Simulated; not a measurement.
# Geometry relaxation of LaOF (part 1 of 3)

LaOF (6 atoms in the cell), computed with DFT PBEsol, scalar-relativistic, plane waves, PAW, no spin polarisation.

Figures and captions count atoms from 1; the log counts them from 0 in places.

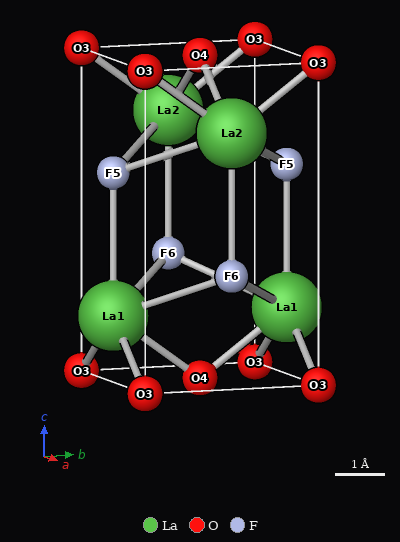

Figure 1. The starting structure (ball-and-stick view of the cell of the calculation, seen slightly off an axis; atoms are numbered from 1 in the order of the input).

Input file
```yaml
crystal:
  lattice:
    - [3.8400520266, 0.0, 0.0]
    - [0.0, 3.8400520266, 0.0]
    - [0.0, 0.0, 6.7700771253]
  atoms:
    - { symbol: La, position: [0.5, 0.0, 0.2058] }
    - { symbol: La, position: [0.0, 0.5, 0.7942] }
    - { symbol: O, position: [0.0, 0.0, 0.0] }
    - { symbol: O, position: [0.5, 0.5, 0.0] }
    - { symbol: F, position: [0.5, 0.0, 0.6497] }
    - { symbol: F, position: [0.0, 0.5, 0.3503] }
basis:
  ecutwfc: 420
  ecutrho_ratio: 4
kpoints:
  mp_grid: { grid: [8, 8, 4] }
hamiltonian:
  xc: pbesol
scf:
  occupations: { method: gaussian, width: 0.05 }
output:
  forces: true
  stress: true
  eigenvalues: true
relax:
  f_tol: 0.01
  max_steps: 60
  cell: { stress_tol: 0.04 }
```

Hardware: 4 threads of Intel Xeon @ 2.50GHz (Skylake/Cascade Lake), 64 GiB of memory available, shared host.

Launched with:
```bash
dft run input.yaml --threads 4 --pin off --max-ram 8192MiB --backend cpu --events-out ev --progress --plain --runs-dir out
```

Log
```
Engine: dft, x86_64-unknown-linux-gnu
Pseudopotentials: kind: paw
Pseudopotential: La, paw, valence charge 11, recommended cutoff 420 eV (normal), La.paw
Pseudopotential: O, paw, valence charge 6, recommended cutoff 420 eV (normal), O.paw
Pseudopotential: F, paw, valence charge 7, recommended cutoff 420 eV (normal), F.paw
Functional definition: PBEsol
  exchange = pbesol_x
  correlation = pbesol_c
Crystal: 6 atoms, lattice volume = 99.832 Å³
Basis set: ecut = 420 eV, 1967 PW (Γ), exchange–correlation on 54×54×96 points (8 copies of the dense FFT grid, shifted against one another)
Bands: 30, of which v1, the nominal top of the filled ones, is band 24 counted from 1 (23 counted from 0)
Symmetry: 16 space group operations
Space group: P4/nmm (ITA 129), of the structure as read, at distance tolerance 4.6e-5 Å
k-points: 45 of 256
Non-local potential: La, projectors of the file, l = 0: 3, l = 1: 2, l = 2: 2, l = 3: 3
Non-local potential: O, projectors of the file, l = 0: 2, l = 1: 2, l = 2: 1
Non-local potential: F, projectors of the file, l = 0: 2, l = 1: 2, l = 2: 1
PAW form: soft (Blöchl's): semilocal exchange-correlation on the pseudo side does not see the compensation charge
PAW frozen core: La, regenerated for the run's functional, and the local potential with it (the file was generated under x = pbe(κ = 0.804, μ = 0.2195149727645171), c = pbe(β = 0.06672455060314922))
PAW frozen core: O, regenerated for the run's functional, and the local potential with it (the file was generated under x = pbe(κ = 0.804, μ = 0.2195149727645171), c = pbe(β = 0.06672455060314922))
PAW frozen core: F, regenerated for the run's functional, and the local potential with it (the file was generated under x = pbe(κ = 0.804, μ = 0.2195149727645171), c = pbe(β = 0.06672455060314922))
PAW one-centre angular grid: La, 590 points (default); XC on 64 Gauss nodes
PAW one-centre angular grid: O, 110 points (default); XC on 64 Gauss nodes
PAW one-centre angular grid: F, 110 points (default); XC on 64 Gauss nodes
Initial density: superposition of atomic densities (neutral atoms: chi_scale 0, normalization atom), corrected by the library's trained network
Initial wavefunctions: pseudopotential atomic-orbital guess
Functional: x = pbesol(κ = 0.804, μ = 0.12345679012345678), c = pbesol(β = 0.046)
SCF iter   1: F=—  HF=-15056.538121 eV  |F-HF|=—  |Δ(HF+E_count)|=         —  Δρ=1.45e-2  dr2=1.58e-1  ethr=1.77e-3  ⟨swp⟩=5.6  Hψ=5903  notcnv=0
preconditioner: auto → Resta (q_TF=auto, 2.415 Å⁻¹)  ε∞=4.8  [insulator: Δε(μ)=3.276 eV  Ē_g=12.681 eV  σ=0.050 eV  W_gap=1.00  n_scr=20 (ndim 8)  ℏωp=24.7 eV  f_vac=0.048  D(μ)=0.00/eV (n_scr^D=0)  ε∞_Penn≈4.8]
SCF iter   2: F=—  HF=-15056.505319 eV  |F-HF|=—  |Δ(HF+E_count)|=   3.28e-2  Δρ=4.49e-3  dr2=1.51e-2  ethr=3.30e-4  ⟨swp⟩=4.6  Hψ=3354  notcnv=0  defer=40
SCF iter   3: F=—  HF=-15056.502639 eV  |F-HF|=—  |Δ(HF+E_count)|=   2.68e-3  Δρ=1.30e-3  dr2=1.18e-3  ethr=3.15e-5  ⟨swp⟩=2.9  Hψ=2253  notcnv=0  defer=40
SCF iter   4: F=—  HF=-15056.503031 eV  |F-HF|=—  |Δ(HF+E_count)|=   3.92e-4  Δρ=6.19e-4  dr2=2.96e-4  ethr=2.46e-6  ⟨swp⟩=2.0  Hψ=2390  notcnv=0  defer=40
SCF iter   5: F=—  HF=-15056.503014 eV  |F-HF|=—  |Δ(HF+E_count)|=   1.70e-5  Δρ=1.57e-4  dr2=2.25e-5  ethr=6.16e-7  ⟨swp⟩=2.0  Hψ=2298  notcnv=0  defer=40
SCF iter   6: F=—  HF=-15056.503020 eV  |F-HF|=—  |Δ(HF+E_count)|=   5.54e-6  Δρ=3.03e-5  dr2=8.66e-7  ethr=4.69e-8  ⟨swp⟩=2.0  Hψ=2160  notcnv=0  defer=40
SCF iter   7: F=-15056.503020 eV  HF=-15056.503020 eV  |F-HF|=8.97e-8  |Δ(HF+E_count)|=   6.45e-7  Δρ=8.00e-6  dr2=5.54e-8  ethr=2.08e-10  ⟨swp⟩=12.4  Hψ=7739  notcnv=0
SCF 1 converged in 7 iterations: F = -15056.503020 eV  dr2 = 5.54e-8
  greatest PAW one-centre occupation: 0.973 electrons in one spin orbital (limit 2), on the La atom at site 1 (counted from 0), in its partial waves of l = 0
relax step   1: F+E_penalty+E_count = -15056.50302040 eV  Δ(F+E_penalty+E_count) = +0.000e0 eV  max|allowed force component| = 1.387e0 eV/Å  Δτ_max = 0.0000 Å  P = -7.946 GPa  Ω = 99.832 Å³  (7 SCF iters, dr2 threshold 1.00e-7 eV, accepted)
Crystal: 6 atoms, lattice volume = 93.355 Å³
Basis set: ecut = 420 eV, 1837 PW (Γ), exchange–correlation on 54×54×96 points (8 copies of the dense FFT grid, shifted against one another)
Initial density: handed on by an earlier stage of this run
Initial wavefunctions: those handed on with the density
iter 1 solved again at ethr=1.68e-3 eV; its pass at ethr=3.10e-3 eV (dr2=8.06e-1 eV) is discarded
SCF iter   1: F=—  HF=-15056.955366 eV  |F-HF|=—  |Δ(HF+E_count)|=         —  Δρ=2.67e-2  dr2=8.18e-1  ethr=1.68e-3  ⟨swp⟩=1.0  Hψ=10254  notcnv=0
preconditioner: auto → Resta (q_TF=auto, 2.442 Å⁻¹)  ε∞=4.7  [insulator: Δε(μ)=5.113 eV  Ē_g=13.170 eV  σ=0.050 eV  W_gap=1.00  n_scr=20 (ndim 8)  ℏωp=25.5 eV  f_vac=0.035  D(μ)=0.00/eV (n_scr^D=0)  ε∞_Penn≈4.7]
SCF iter   2: F=—  HF=-15056.773644 eV  |F-HF|=—  |Δ(HF+E_count)|=   1.82e-1  Δρ=1.11e-2  dr2=9.81e-2  ethr=1.68e-3  ⟨swp⟩=3.9  Hψ=2490  notcnv=0  defer=2
SCF iter   3: F=—  HF=-15056.747121 eV  |F-HF|=—  |Δ(HF+E_count)|=   2.65e-2  Δρ=3.86e-3  dr2=3.17e-2  ethr=2.04e-4  ⟨swp⟩=4.2  Hψ=2890  notcnv=0  defer=46
SCF iter   4: F=—  HF=-15056.737244 eV  |F-HF|=—  |Δ(HF+E_count)|=   9.88e-3  Δρ=1.18e-3  dr2=1.91e-3  ethr=6.61e-5  ⟨swp⟩=4.1  Hψ=2665  notcnv=0  defer=46
SCF iter   5: F=—  HF=-15056.736885 eV  |F-HF|=—  |Δ(HF+E_count)|=   3.59e-4  Δρ=8.85e-4  dr2=5.32e-4  ethr=3.97e-6  ⟨swp⟩=2.3  Hψ=2424  notcnv=0  defer=46
SCF iter   6: F=—  HF=-15056.736784 eV  |F-HF|=—  |Δ(HF+E_count)|=   1.00e-4  Δρ=2.45e-4  dr2=3.86e-5  ethr=1.11e-6  ⟨swp⟩=2.0  Hψ=2338  notcnv=0  defer=46
SCF iter   7: F=—  HF=-15056.736815 eV  |F-HF|=—  |Δ(HF+E_count)|=   3.07e-5  Δρ=5.93e-5  dr2=2.96e-6  ethr=8.05e-8  ⟨swp⟩=2.0  Hψ=2244  notcnv=0  defer=46
SCF iter   8: F=-15056.736819 eV  HF=-15056.736818 eV  |F-HF|=4.09e-7  |Δ(HF+E_count)|=   3.09e-6  Δρ=1.33e-5  dr2=1.88e-7  ethr=1.25e-9  ⟨swp⟩=13.1  Hψ=8395  notcnv=0
SCF 2 converged in 8 iterations: F = -15056.736819 eV  dr2 = 1.88e-7
relax step   2: F+E_penalty+E_count = -15056.73681851 eV  Δ(F+E_penalty+E_count) = -2.338e-1 eV  max|allowed force component| = 2.248e0 eV/Å  Δτ_max = 0.0919 Å  P = +3.854 GPa  Ω = 93.355 Å³  energy of the carried Pulay correction = +2.162e-2 eV  (8 SCF iters, dr2 threshold 6.00e-7 eV, accepted)
Crystal: 6 atoms, lattice volume = 88.842 Å³
Basis set: ecut = 420 eV, 1757 PW (Γ), exchange–correlation on 54×54×96 points (8 copies of the dense FFT grid, shifted against one another)
iter 1 solved again at ethr=3.11e-4 eV; its pass at ethr=3.10e-3 eV (dr2=1.49e-1 eV) is discarded
SCF iter   1: F=—  HF=-15057.128713 eV  |F-HF|=—  |Δ(HF+E_count)|=         —  Δρ=1.56e-2  dr2=1.51e-1  ethr=3.11e-4  ⟨swp⟩=1.4  Hψ=11098  notcnv=0
preconditioner: auto → Resta (q_TF=auto, 2.462 Å⁻¹)  ε∞=4.8  [insulator: Δε(μ)=3.822 eV  Ē_g=13.354 eV  σ=0.050 eV  W_gap=1.00  n_scr=20 (ndim 8)  ℏωp=26.1 eV  f_vac=0.007  D(μ)=0.00/eV (n_scr^D=0)  ε∞_Penn≈4.8]
SCF iter   2: F=—  HF=-15057.096935 eV  |F-HF|=—  |Δ(HF+E_count)|=   3.18e-2  Δρ=7.70e-3  dr2=3.01e-2  ethr=3.11e-4  ⟨swp⟩=3.5  Hψ=2575  notcnv=0  defer=2
SCF iter   3: F=—  HF=-15057.093377 eV  |F-HF|=—  |Δ(HF+E_count)|=   3.56e-3  Δρ=3.21e-3  dr2=8.40e-3  ethr=6.26e-5  ⟨swp⟩=3.7  Hψ=2478  notcnv=0  defer=4
SCF iter   4: F=—  HF=-15057.093434 eV  |F-HF|=—  |Δ(HF+E_count)|=   5.73e-5  Δρ=7.12e-4  dr2=6.60e-4  ethr=1.75e-5  ⟨swp⟩=2.9  Hψ=2732  notcnv=0  defer=4
SCF iter   5: F=—  HF=-15057.093679 eV  |F-HF|=—  |Δ(HF+E_count)|=   2.45e-4  Δρ=6.46e-4  dr2=2.79e-4  ethr=1.38e-6  ⟨swp⟩=2.0  Hψ=2189  notcnv=0  defer=5
SCF iter   6: F=—  HF=-15057.093635 eV  |F-HF|=—  |Δ(HF+E_count)|=   4.41e-5  Δρ=1.55e-4  dr2=1.89e-5  ethr=5.81e-7  ⟨swp⟩=2.0  Hψ=2389  notcnv=0  defer=6
SCF iter   7: F=—  HF=-15057.093645 eV  |F-HF|=—  |Δ(HF+E_count)|=   9.55e-6  Δρ=2.77e-5  dr2=1.57e-6  ethr=3.94e-8  ⟨swp⟩=2.0  Hψ=2136  notcnv=0  defer=6
SCF iter   8: F=-15057.093646 eV  HF=-15057.093646 eV  |F-HF|=5.32e-8  |Δ(HF+E_count)|=   9.88e-7  Δρ=9.09e-6  dr2=8.70e-8  ethr=1.25e-9  ⟨swp⟩=10.8  Hψ=8294  notcnv=0
SCF 3 converged in 8 iterations: F = -15057.093646 eV  dr2 = 8.70e-8
relax step   3: F+E_penalty+E_count = -15057.09364568 eV  Δ(F+E_penalty+E_count) = -3.568e-1 eV  max|allowed force component| = 2.774e-1 eV/Å  Δτ_max = 0.1229 Å  P = +3.873 GPa  Ω = 88.842 Å³  energy of the carried Pulay correction = +3.756e-2 eV  (8 SCF iters, dr2 threshold 6.00e-7 eV, accepted)
Crystal: 6 atoms, lattice volume = 91.898 Å³
Basis set: ecut = 420 eV, 1805 PW (Γ), exchange–correlation on 54×54×96 points (8 copies of the dense FFT grid, shifted against one another)
iter 1 solved again at ethr=3.12e-4 eV; its pass at ethr=3.10e-3 eV (dr2=1.50e-1 eV) is discarded
SCF iter   1: F=—  HF=-15057.191467 eV  |F-HF|=—  |Δ(HF+E_count)|=         —  Δρ=1.83e-2  dr2=1.49e-1  ethr=3.12e-4  ⟨swp⟩=1.2  Hψ=10234  notcnv=0
preconditioner: auto → Resta (q_TF=auto, 2.448 Å⁻¹)  ε∞=4.7  [insulator: Δε(μ)=3.875 eV  Ē_g=13.386 eV  σ=0.050 eV  W_gap=1.00  n_scr=20 (ndim 8)  ℏωp=25.7 eV  f_vac=0.024  D(μ)=0.00/eV (n_scr^D=0)  ε∞_Penn≈4.7]
SCF iter   2: F=—  HF=-15057.141551 eV  |F-HF|=—  |Δ(HF+E_count)|=   4.99e-2  Δρ=7.98e-3  dr2=3.07e-2  ethr=3.10e-4  ⟨swp⟩=2.8  Hψ=2284  notcnv=0
SCF iter   3: F=—  HF=-15057.132405 eV  |F-HF|=—  |Δ(HF+E_count)|=   9.15e-3  Δρ=3.14e-3  dr2=6.92e-3  ethr=6.39e-5  ⟨swp⟩=3.9  Hψ=2915  notcnv=0
SCF iter   4: F=—  HF=-15057.131020 eV  |F-HF|=—  |Δ(HF+E_count)|=   1.39e-3  Δρ=8.75e-4  dr2=2.54e-4  ethr=1.44e-5  ⟨swp⟩=2.2  Hψ=2391  notcnv=0
SCF iter   5: F=—  HF=-15057.131080 eV  |F-HF|=—  |Δ(HF+E_count)|=   6.07e-5  Δρ=1.51e-4  dr2=1.95e-5  ethr=5.28e-7  ⟨swp⟩=2.1  Hψ=2174  notcnv=0
SCF iter   6: F=—  HF=-15057.131081 eV  |F-HF|=—  |Δ(HF+E_count)|=   8.63e-7  Δρ=9.14e-5  dr2=5.55e-6  ethr=4.06e-8  ⟨swp⟩=2.0  Hψ=2252  notcnv=0
SCF iter   7: F=-15057.131082 eV  HF=-15057.131082 eV  |F-HF|=1.74e-7  |Δ(HF+E_count)|=   2.85e-7  Δρ=2.26e-5  dr2=3.26e-7  ethr=1.25e-9  ⟨swp⟩=8.1  Hψ=8779  notcnv=0
SCF 4 converged in 7 iterations: F = -15057.131082 eV  dr2 = 3.26e-7
relax step   4: F+E_penalty+E_count = -15057.13108170 eV  Δ(F+E_penalty+E_count) = -3.744e-2 eV  max|allowed force component| = 7.853e-1 eV/Å  Δτ_max = 0.1447 Å  P = +0.702 GPa  Ω = 91.898 Å³  energy of the carried Pulay correction = +2.668e-2 eV  (7 SCF iters, dr2 threshold 6.00e-7 eV, accepted)
Crystal: 6 atoms, lattice volume = 93.903 Å³
iter 1 solved again at ethr=7.31e-5 eV; its pass at ethr=3.10e-3 eV (dr2=3.51e-2 eV) is discarded
SCF iter   1: F=—  HF=-15057.176945 eV  |F-HF|=—  |Δ(HF+E_count)|=         —  Δρ=7.74e-3  dr2=3.54e-2  ethr=7.31e-5  ⟨swp⟩=1.1  Hψ=9994  notcnv=0
preconditioner: auto → Resta (q_TF=auto, 2.440 Å⁻¹)  ε∞=4.6  [insulator: Δε(μ)=4.104 eV  Ē_g=13.310 eV  σ=0.050 eV  W_gap=1.00  n_scr=20 (ndim 8)  ℏωp=25.4 eV  f_vac=0.032  D(μ)=0.00/eV (n_scr^D=0)  ε∞_Penn≈4.6]
SCF iter   2: F=—  HF=-15057.166965 eV  |F-HF|=—  |Δ(HF+E_count)|=   9.98e-3  Δρ=3.86e-3  dr2=8.16e-3  ethr=7.31e-5  ⟨swp⟩=3.5  Hψ=2418  notcnv=0
SCF iter   3: F=—  HF=-15057.164940 eV  |F-HF|=—  |Δ(HF+E_count)|=   2.02e-3  Δρ=1.39e-3  dr2=1.89e-3  ethr=1.70e-5  ⟨swp⟩=2.1  Hψ=2260  notcnv=0
SCF iter   4: F=—  HF=-15057.164605 eV  |F-HF|=—  |Δ(HF+E_count)|=   3.35e-4  Δρ=4.86e-4  dr2=2.18e-4  ethr=3.93e-6  ⟨swp⟩=2.0  Hψ=2259  notcnv=0
SCF iter   5: F=—  HF=-15057.164615 eV  |F-HF|=—  |Δ(HF+E_count)|=   1.01e-5  Δρ=1.68e-4  dr2=2.94e-5  ethr=4.53e-7  ⟨swp⟩=2.0  Hψ=2372  notcnv=0
SCF iter   6: F=—  HF=-15057.164618 eV  |F-HF|=—  |Δ(HF+E_count)|=   2.32e-6  Δρ=1.04e-4  dr2=7.77e-6  ethr=6.12e-8  ⟨swp⟩=2.0  Hψ=2319  notcnv=0
SCF iter   7: F=-15057.164619 eV  HF=-15057.164618 eV  |F-HF|=3.63e-7  |Δ(HF+E_count)|=   7.58e-7  Δρ=2.46e-5  dr2=5.27e-7  ethr=1.25e-9  ⟨swp⟩=9.2  Hψ=8223  notcnv=0
the search or the solves at the SCF's close seem to have found levels that the self-consistency loop had missed (the run counts 2). By its estimate they hold under 1e-12 electrons; where the run keeps them, the occupations were computed again with them
SCF 5 converged in 7 iterations: F = -15057.164619 eV  dr2 = 5.27e-7
relax step   5: F+E_penalty+E_count = -15057.16461874 eV  Δ(F+E_penalty+E_count) = -3.354e-2 eV  max|allowed force component| = 9.226e-2 eV/Å  Δτ_max = 0.0624 Å  P = -1.484 GPa  Ω = 93.903 Å³  energy of the carried Pulay correction = +1.973e-2 eV  (7 SCF iters, dr2 threshold 6.00e-7 eV, accepted)
Crystal: 6 atoms, lattice volume = 92.331 Å³
Basis set: ecut = 420 eV, 1803 PW (Γ), exchange–correlation on 54×54×96 points (8 copies of the dense FFT grid, shifted against one another)
iter 1 solved again at ethr=4.34e-5 eV; its pass at ethr=3.10e-3 eV (dr2=2.08e-2 eV) is discarded
SCF iter   1: F=—  HF=-15057.189654 eV  |F-HF|=—  |Δ(HF+E_count)|=         —  Δρ=4.54e-3  dr2=2.19e-2  ethr=4.34e-5  ⟨swp⟩=2.2  Hψ=11147  notcnv=0
preconditioner: auto → Resta (q_TF=auto, 2.446 Å⁻¹)  ε∞=4.7  [insulator: Δε(μ)=4.303 eV  Ē_g=13.322 eV  σ=0.050 eV  W_gap=1.00  n_scr=20 (ndim 8)  ℏωp=25.6 eV  f_vac=0.025  D(μ)=0.00/eV (n_scr^D=0)  ε∞_Penn≈4.7]
SCF iter   2: F=—  HF=-15057.184181 eV  |F-HF|=—  |Δ(HF+E_count)|=   5.47e-3  Δρ=2.28e-3  dr2=4.07e-3  ethr=4.34e-5  ⟨swp⟩=3.4  Hψ=2359  notcnv=0
SCF iter   3: F=—  HF=-15057.183150 eV  |F-HF|=—  |Δ(HF+E_count)|=   1.03e-3  Δρ=9.57e-4  dr2=1.49e-3  ethr=8.47e-6  ⟨swp⟩=2.9  Hψ=2243  notcnv=0
SCF iter   4: F=—  HF=-15057.182767 eV  |F-HF|=—  |Δ(HF+E_count)|=   3.83e-4  Δρ=3.49e-4  dr2=1.11e-4  ethr=3.10e-6  ⟨swp⟩=2.6  Hψ=2253  notcnv=0
SCF iter   5: F=—  HF=-15057.182775 eV  |F-HF|=—  |Δ(HF+E_count)|=   8.49e-6  Δρ=3.03e-4  dr2=6.68e-5  ethr=2.31e-7  ⟨swp⟩=2.0  Hψ=2360  notcnv=0
SCF iter   6: F=—  HF=-15057.182766 eV  |F-HF|=—  |Δ(HF+E_count)|=   9.13e-6  Δρ=5.15e-5  dr2=1.87e-6  ethr=1.39e-7  ⟨swp⟩=2.0  Hψ=2338  notcnv=0
SCF iter   7: F=-15057.182768 eV  HF=-15057.182768 eV  |F-HF|=1.05e-7  |Δ(HF+E_count)|=   2.22e-6  Δρ=8.17e-6  dr2=7.39e-8  ethr=1.25e-9  ⟨swp⟩=11.3  Hψ=8496  notcnv=0
SCF 6 converged in 7 iterations: F = -15057.182768 eV  dr2 = 7.39e-8
relax step   6: F+E_penalty+E_count = -15057.18276839 eV  Δ(F+E_penalty+E_count) = -1.815e-2 eV  max|allowed force component| = 5.550e-2 eV/Å  Δτ_max = 0.0174 Å  P = +0.821 GPa  Ω = 92.331 Å³  energy of the carried Pulay correction = +2.517e-2 eV  (7 SCF iters, dr2 threshold 6.00e-7 eV, accepted)
Crystal: 6 atoms, lattice volume = 93.155 Å³
Basis set: ecut = 420 eV, 1813 PW (Γ), exchange–correlation on 54×54×96 points (8 copies of the dense FFT grid, shifted against one another)
iter 1 solved again at ethr=1.19e-5 eV; its pass at ethr=3.10e-3 eV (dr2=5.72e-3 eV) is discarded
```

The PBEsol cell relaxation behind this (6 atoms in its input) needed 38 s (wall time) on 4 threads of Intel Xeon Platinum 8259CL (Skylake/Cascade Lake). The machine was shared with other jobs. The program was a development build.
